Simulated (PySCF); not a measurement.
```xyz
5
charge 0, multiplicity 1
Ge   -0.9668   -1.0954   -0.5971
H     0.4507   -1.6729   -0.4915
H    -1.9101   -2.1582   -1.1759
H    -1.4562   -0.6822    0.7971
H    -0.9522    0.1313   -1.5185
```

What structure does this define?

The molecule is GeH4. This geometry has Td symmetry. Coordination: 1 Ge tetrahedral.

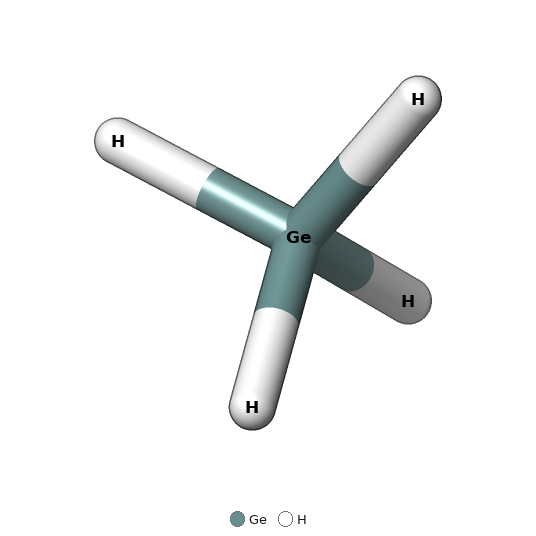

Simulated data, not a measurement (program: PySCF).

The PBE0-D4/def2-TZVP vibrational analysis behind this (5 atoms in its input) took 16 s of wall time on 4 threads of Arm Neoverse V2. The host was shared, so the time is rough.
